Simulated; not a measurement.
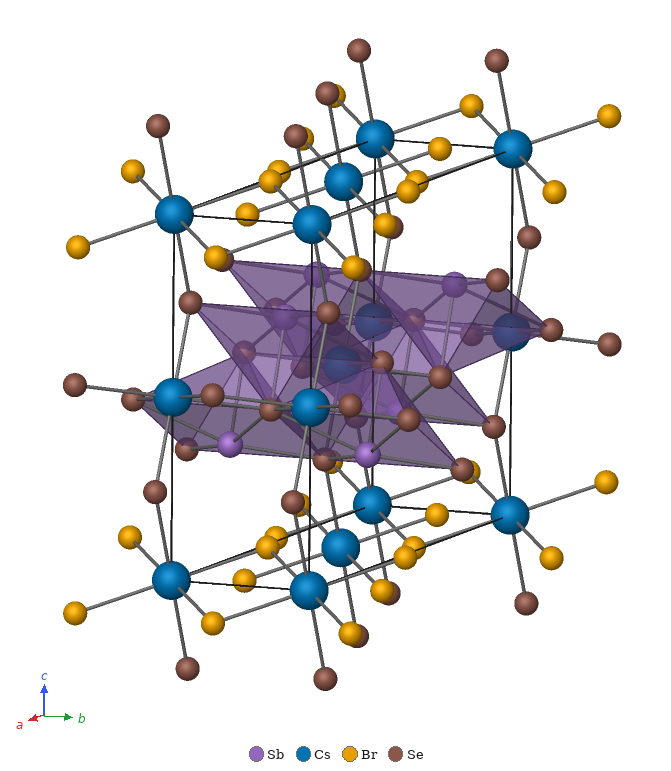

View slightly off an axis, drawn as a polyhedral model. The box is the conventional unit cell; atoms on or close to its faces, edges and corners are drawn wherever they repeat. Some atoms of the next cells are drawn as well. Cell: a = 14.14 Å, b = 4.30 Å, c = 10.56 Å, α = 90.00°, β = 91.11°, γ = 90.00°.

Where the cell comes from: a generated cell, made by putting these elements into a known structure type (the compound may or may not exist in this form). No relaxation was applied. An electronic-structure calculation with the program was run on it.

Q: State composition, symmetry and coordination.

A: The stoichiometry is CsSbSe$_{2}$Br. The structure has C2/m (No. 12) symmetry and a base-centred monoclinic lattice. It has 20 atoms to the cell (4 Cs, 4 Sb, 8 Se, 4 Br). The polyhedra are SbSe5 square pyramids; they share edges. The Sb atoms are each bonded to five Se in a distorted square pyramidal arrangement at about 2.7 to 3.3 Å. The coordination shell of Br holds two Cs in a bent arrangement at about 3.0 Å. Cs takes two kinds of site: 2a with four Br and two Se in an octahedral arrangement (about 3.0 Å to Br, 3.0 Å to Se); 2c with six Se in a distorted octahedral arrangement at about 2.8 to 3.0 Å. Se takes two kinds of site: 4i with three Sb and two Cs in a distorted square pyramidal arrangement (about 2.7 to 3.3 Å to Sb, 3.0 Å to Cs); 4i with two Sb and two Cs (about 2.9 Å to Sb, 2.8 to 3.0 Å to Cs). With all bonds counted the structure is a three-dimensional framework. Leaving out the bonds to Cs, what remains is SbSe2 chains along [010].

Electronic-structure method: DFT, PAW plane waves, r2SCAN, spin-orbit. Parameters: a basis cut at 500 eV, k-points about 0.30 Å⁻¹ apart, Fermi-Dirac smearing of 0.1 eV, no moments seeded, so the run stays non-magnetic, spinor wavefunctions.

Q: Is the electronic structure metallic or gapped?

A: A metal: bands cross the Fermi level.

Q: What does a Bader analysis give?

A: Cs +0.76 to +0.79 e; Sb +1.02 e; Se -0.67 to -0.53 e; Br -0.60 e.

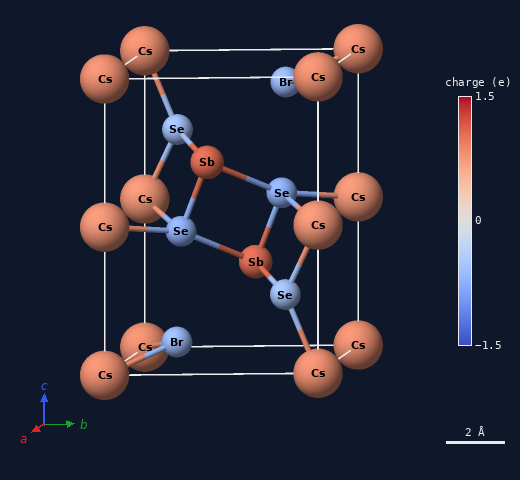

The atoms coloured by those charges. The run's cell of 10 atoms is drawn, so axes and origin can differ from the first picture.

Q: Is the structure in equilibrium?

A: No. The largest force is 2.32 eV/Å, on Se. The pressure is 5.7 GPa, so the cell would expand.

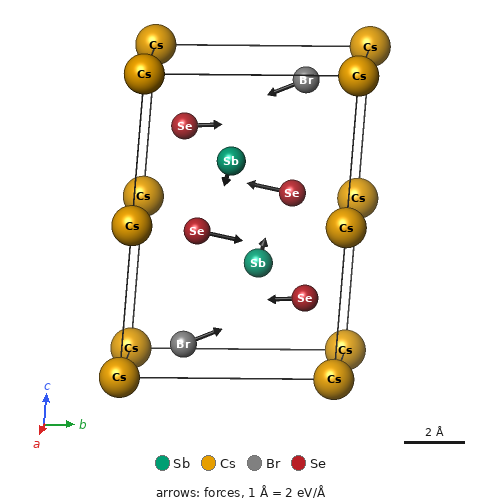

The forces as arrows. The run's cell of 10 atoms is drawn, so axes and origin can differ from the first picture.

Time and hardware: the run behind this (10 atoms in its input) took 5 min of wall time on 4 threads (processor not recorded). The program was a development build.
